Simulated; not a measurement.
System: WS₂, space group P6_3/mmc (No. 194) (cell built by us, not taken from a database).

Starting cell:
```yaml
crystal:
  lattice:
    - [3.16995, 0.00000, 0.00000]
    - [-1.58497, 2.74525, 0.00000]
    - [0.00000, 0.00000, 12.36616]
  atoms:
    - { symbol: W, position: [0.33333, 0.66667, 0.25000] }
    - { symbol: W, position: [0.66667, 0.33333, 0.75000] }
    - { symbol: S, position: [0.66667, 0.33333, 0.37627] }
    - { symbol: S, position: [0.66667, 0.33333, 0.12373] }
    - { symbol: S, position: [0.33333, 0.66667, 0.87627] }
    - { symbol: S, position: [0.33333, 0.66667, 0.62373] }
```

Calculation: Born effective charges by linear response at the zone centre, in units of the proton charge, Cartesian axes of the given cell; DFT, r2SCAN, plane waves, PAW. Level: r2SCAN, no spin polarisation.

- periodic directions: 3
- potentials: PAW
- wave cutoff: 500 eV
- k mesh: 9×9×2

What does the calculation give for the mean Born effective charge of each atom? The cases: W 1; W 2; S 1; S 2; S 3; S 4.

W 1 and W 2 share the largest size, 0.40 e, and the charges add up to 0.00 e. The diagonal components of each atom differ by at most 0.06 e. The Born charge xx, in e, is −0.417 for W 1, −0.417 for W 2, 0.209 for S 1, 0.209 for S 2, 0.209 for S 3 and 0.209 for S 4. The Born charge zz, in e, is −0.358 for W 1, −0.358 for W 2, 0.179 for S 1, 0.179 for S 2, 0.179 for S 3 and 0.179 for S 4.

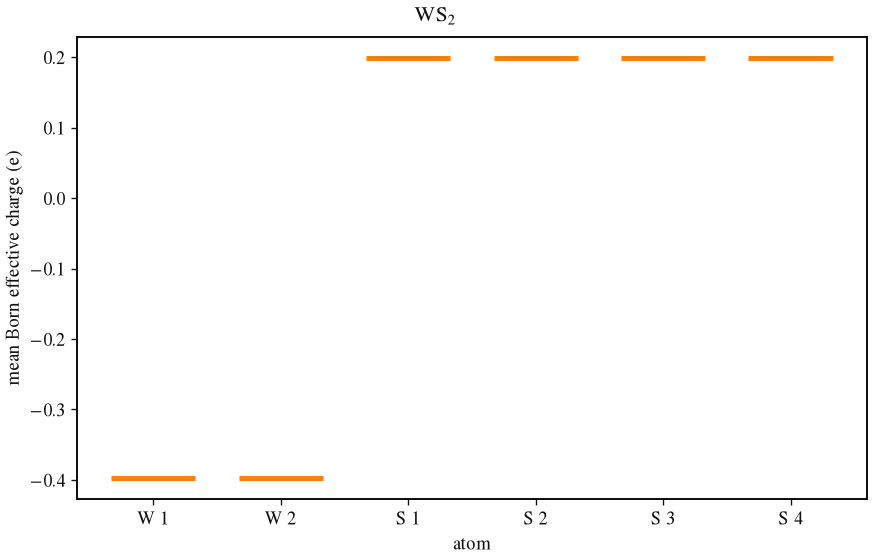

Limits of the calculation: empty bands loosely converged; reference bands not vouched for.

Cost: the run behind this (6 atoms in its input) needed 46 s on one NVIDIA H100 GPU, with 2 threads of AMD EPYC 7R13 (Zen 3). The host was shared, so the time is rough. The program was a development build.
